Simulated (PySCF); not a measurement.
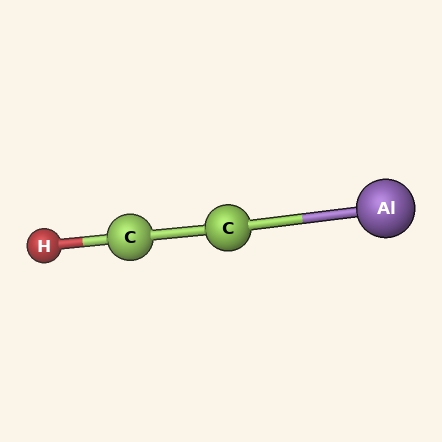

Every bond is drawn as one stick, whatever its order.

Computed geometry: PBE0-D3(BJ)/def2-SVP optimisation. No frequency run is at hand to confirm it as a minimum.

Identify the structure.

Formula C2HAl. The point group is C∞v. All atoms lie on one line. Coordination: 2 C linear.

More results for the same structure follow; atom numbers are the same in all pictures, views and colours differ.

**Dipole moment**

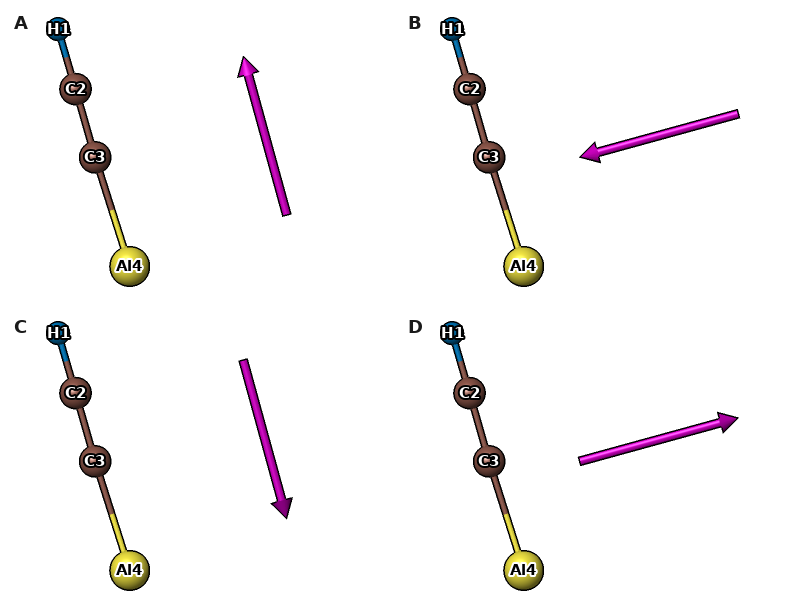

The same molecule four times, each with an arrow. No frequency run is at hand to confirm it as a minimum. Properties computed with B3LYP/pcJ-1, gas phase (PySCF 2.14.0).

> Which arrow points along the dipole moment, from the negative to the positive end?

A. The dipole moment is 0.72 D; it points from the side of Al4 to the side of H1 (the outermost atoms at the two ends).

**Spin–spin coupling**

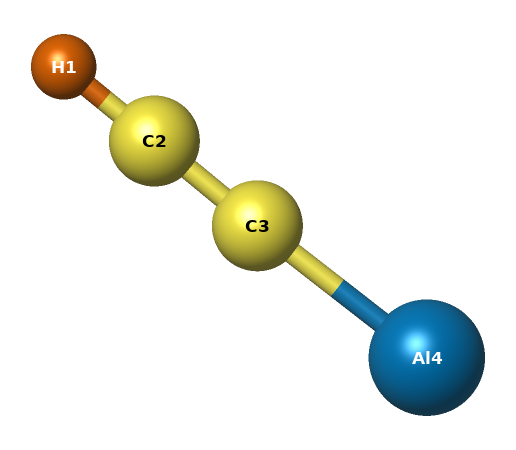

No frequency run is at hand to confirm it as a minimum. Method: B3LYP/pcJ-1 indirect spin-spin coupling, non-relativistic, gas phase (PySCF 2.14.0). Isotopes: 27Al, 13C, 1H.

Give the spin–spin coupling constants of these pairs, with the number of bonds between them: H1/C2, C2/C3, C3/Al4, H1/C3, H1/Al4.

```tsv
pair	bonds apart	J (Hz)
H1, C2	1	249.5
C2, C3	1	123.8
C3, Al4	1	−77.0
H1, C3	2	34.9
H1, Al4	3	−1.2
```

**Quadrupole coupling**

No frequency run is at hand to confirm it as a minimum. Electric field gradients from the ground-state density, B3LYP/pcJ-1 (PySCF 2.14.0), non-relativistic apart from any core potentials.

Give the largest field-gradient component, the quadrupole coupling constant and the asymmetry for 27Al at Al4 (Q = 146.6 mb), 2H at H1 (Q = 2.86 mb).

```json
{"atom": "Al4", "V_zz (a.u.)": "−1.302", "e²qQ/h (MHz)": "−44.9", "η": "0.00"}
{"atom": "H1", "V_zz (a.u.)": "0.327", "e²qQ/h (MHz)": "0.219", "η": "0.00"}
```

The B3LYP/pcJ-1 indirect spin-spin coupling run behind this (4 atoms in its input) took 2.7 s of wall time on one thread of Arm Neoverse V2, with a peak memory of 0.32 GiB. The host was shared with other jobs, which can slow a run.
